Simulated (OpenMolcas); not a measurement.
**BH (SMILES [BH]), step by step**

We compute a single-point energy (singlet BH, HF/ANO-XS-MB), then the energy (singlet BH, CASSCF(4,4)/ANO-XS-VDZP), then the energy (singlet BH, CASPT2(4,4)/ANO-XS-VDZP), then a single-point energy (triplet BH, CASPT2(4,4)/ANO-XS-VDZP) of BH. 

The calculation is run with OpenMolcas 26.06.

## (1) The molecule

BH: 2 atoms, total charge 0, spin state singlet. SMILES: `[BH]`. The bond length is the measured one.

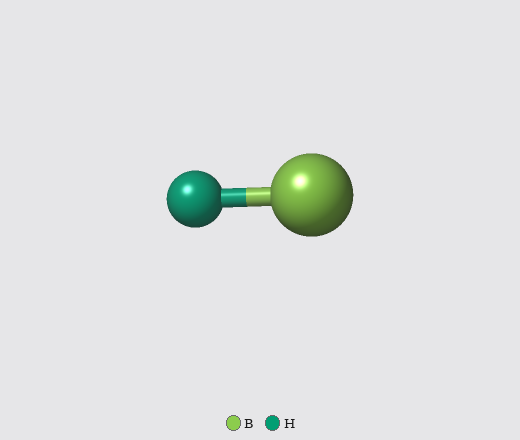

The structure, seen from a chosen angle (boron green, hydrogen teal).

## (2) The energy at HF/ANO-XS-MB (DKH2) (run 1)

Contents of step1.inp:

```
&GATEWAY
 Coord
 2
 angstrom
 B        0.000000       0.000000       0.000000
 H        0.000000       0.000000       1.232400
 Basis=ANO-XS-MB
 Group=NoSym

&SEWARD
 Relativistic=R02E00

&SCF
 PrOrbitals=0
```

Run with:

```
$ export MOLCAS_MEM=1860
$ pymolcas step1.inp > step1.log
```

The log of the run:

```text
--- Start Module: gateway ---
[...]
--- Stop Module: gateway /rc=_RC_ALL_IS_WELL_ ---
--- Start Module: seward ---
[...]
      Basis functions            6
--- Stop Module: seward /rc=_RC_ALL_IS_WELL_ ---
--- Start Module: scf ---
[...]
       Convergence after   6 Iterations
[...]
::    Total SCF energy                                -25.0905844030
[...]
      Total spin, S                                     0.0000000000
[...]
      Total electronic charge=    6.000000
      Total            charge=   -0.000000
[...]
      Dipole Moment (debye):
      Origin of the operator (angstrom)=    0.0000    0.0000    0.1034
                   X=  1.3977E-13               Y=  7.9980E-14               Z=  1.1982E+00           Total=  1.1982E+00
      Quadrupole Moment (debye*angstrom):
[...]
--- Stop Module: scf /rc=_RC_ALL_IS_WELL_ ---
[...]
```

It took 1.9 s on 1 thread of Intel Xeon Platinum 8488C (Sapphire Rapids), shared host; peak memory 0.37 GiB.

## (3) A single-point energy at CASSCF(4,4)/ANO-XS-VDZP (DKH2, RICD fitting) (run 2)

Contents of step2.inp:

```
&GATEWAY
 Coord
 2
 angstrom
 B        0.000000       0.000000       0.000000
 H        0.000000       0.000000       1.232400
 Basis=ANO-XS-MB
 Group=NoSym

&SEWARD
 Relativistic=R02E00

&RASSCF
 FileOrb=$CurrDir/step1.ScfOrb
 Spin=1
 Nactel=4 0 0
 Inactive=1
 Ras2=4
 OrbListing=Nothing
>>> COPY $Project.RunFile RUNFIL1
>>> COPY $Project.RasOrb INPORB

&GATEWAY
 Coord
 2
 angstrom
 B        0.000000       0.000000       0.000000
 H        0.000000       0.000000       1.232400
 Basis=ANO-XS-VDZP
 Group=NoSym
 RICD

&SEWARD
 Relativistic=R02E00
>>> COPY $Project.RunFile RUNFIL2

&EXPBAS

&RASSCF
 FileOrb=$Project.ExpOrb
 Spin=1
 Nactel=4 0 0
 Inactive=1
 Ras2=4
 OrbListing=Nothing
 OrbAppear=Compact
```

Run with:

```
$ export MOLCAS_MEM=1860
$ pymolcas step2.inp > step2.log
```

The log of the run:

```text
--- Start Module: gateway ---
[...]
--- Stop Module: gateway /rc=_RC_ALL_IS_WELL_ ---
[...]
      Basis functions            6
[...]
      Number of active orbitals                  4
[...]
      Spin quantum number                      0.0
[...]
      Active orbitals                            4
[...]
      Number of CSFs                            20
[...]
      Number of root(s) required                 1
[...]
      Convergence after  6 iterations
[...]
      printout of CI-coefficients larger than  0.05 for root  1
      energy=     -25.121721
      conf/sym  1111     Coeff  Weight
             1  2200  -0.96434 0.92995
             6  2020   0.18539 0.03437
             8  2002   0.18539 0.03437
      Natural orbitals and occupation numbers for root  1
      sym 1:   1.997371   1.862248   0.070191   0.070191
      ************************************************************************************************************************
      *                                                    Final results                                                     *
[...]
::    RASSCF root number  1 Total energy:    -25.12172110
[...]
      Basis functions           19
[...]
--- Start Module: expbas ---
[...]
--- Stop Module: expbas /rc=_RC_ALL_IS_WELL_ ---
--- Start Module: rasscf ---
[...]
      Convergence after  9 iterations
[...]
      Natural orbitals and occupation numbers for root  1
      sym 1:   1.999447   1.852163   0.074195   0.074195
      ************************************************************************************************************************
      *                                                    Final results                                                     *
[...]
::    RASSCF root number  1 Total energy:    -25.16902108
[...]
      Total electronic charge=    6.000000
      Total            charge=   -0.000000
[...]
      Dipole Moment (debye):
      Origin of the operator (angstrom)=    0.0000    0.0000    0.1034
                   X=  6.8491E-16               Y=  1.6413E-15               Z=  1.3278E+00           Total=  1.3278E+00
      Quadrupole Moment (debye*angstrom):
[...]
--- Stop Module: rasscf /rc=_RC_ALL_IS_WELL_ ---
[...]
```

Wall time 3.9 s (1 thread of Intel Xeon Platinum 8488C (Sapphire Rapids), shared host); peak memory 0.37 GiB.

Run 3 isn't shown in full; the table further down has it.

## (4) The triplet: a single-point energy at CASPT2(4,4)/ANO-XS-VDZP (DKH2, RICD fitting, ipea shift 0.25 Eh, pt2 variant SS) (run 4)

Contents of step4.input:

```
&GATEWAY
COORD
2
angstrom
B        0.000000       0.000000       0.000000
H        0.000000       0.000000       1.232400
BASIS=ANO-XS-VDZP
GROUP=NoSym
RICD
&SEWARD
RELATIVISTIC=R02E00
&RASSCF
FILEORB=$CurrDir/step2.RasOrb
SPIN=3
NACTEL=4 0 0
INACTIVE=1
RAS2=4
ORBLISTING=Nothing
ORBAPPEAR=Compact
&CASPT2
IMAGINARY=0.2
```

Run with:

```
$ export MOLCAS_MEM=1860
$ pymolcas step4.input > step4.log
```

The log of the run:

```text
--- Start Module: gateway ---
[...]
--- Stop Module: gateway /rc=_RC_ALL_IS_WELL_ ---
[...]
      Basis functions           19
[...]
--- Start Module: rasscf ---
[...]
      Number of active orbitals                  4
[...]
      Spin quantum number                      1.0
[...]
      Active orbitals                            4
[...]
      Number of CSFs                            15
[...]
      Number of root(s) required                 1
[...]
      Convergence after 14 iterations
[...]
      printout of CI-coefficients larger than  0.05 for root  1
      energy=     -25.121424
      conf/sym  1111     Coeff  Weight
             1  2uu0  -0.99734 0.99469
            15  0uu2   0.07263 0.00528
      Natural orbitals and occupation numbers for root  1
      sym 1:   1.989418   0.999970   1.000000   0.010612
      ************************************************************************************************************************
      *                                                    Final results                                                     *
[...]
::    RASSCF root number  1 Total energy:    -25.12142396
[...]
      Total electronic charge=    6.000000
      Total            charge=   -0.000000
[...]
      Dipole Moment (debye):
      Origin of the operator (angstrom)=    0.0000    0.0000    0.1034
                   X=  1.8578E-09               Y=  1.6908E-09               Z=  1.6793E-01           Total=  1.6793E-01
      Quadrupole Moment (debye*angstrom):
[...]
--- Stop Module: rasscf /rc=_RC_ALL_IS_WELL_ ---
--- Start Module: caspt2 ---
[...]
      E2 (Variational):          -0.0362138148
      Total energy:             -25.1576377702
[...]
      Reference weight:           0.98376
[...]
::    CASPT2 Root  1     Total energy:    -25.15763777
[...]
--- Stop Module: caspt2 /rc=_RC_ALL_IS_WELL_ ---
[...]
```

Run time: 2.3 s. Hardware: 1 thread of Intel Xeon Platinum 8488C (Sapphire Rapids), shared host; peak memory 0.08 GiB.

## (5) Overview of the runs

```tsv
run	level	integral approximation	active rule	partner	energy (Eh)	dipole moment (D) of the reference	wall time
1	HF/ANO-XS-MB (DKH2)	none	–	base	-25.090584	1.20	1.9 s
2	CASSCF(4,4)/ANO-XS-VDZP (DKH2, RICD fitting)	RICD	frontier window	base	-25.169021	1.33	3.9 s
3	CASPT2(4,4)/ANO-XS-VDZP (DKH2, RICD fitting, ipea shift 0.25 Eh, pt2 variant SS)	RICD	frontier window	base	-25.205040	1.33	2.4 s
4	CASPT2(4,4)/ANO-XS-VDZP (DKH2, RICD fitting, ipea shift 0.25 Eh, pt2 variant SS)	RICD	frontier window	triplet	–	–	2.3 s
```

## (6) Summary of results

| quantity | value |
| --- | --- |
| run 3, CASPT2(4,4)/ANO-XS-VDZP: total energy | -25.20504 Eh |
| run 3, CASPT2(4,4)/ANO-XS-VDZP: dipole moment (CASSCF density) | 1.33 D |

What this shows: In run 1 the basis is minimal, so the values are rough. All runs together took 11 s, the longest 3.9 s. 1 of the 4 runs ended normally but are set aside, since settings or state are in doubt.
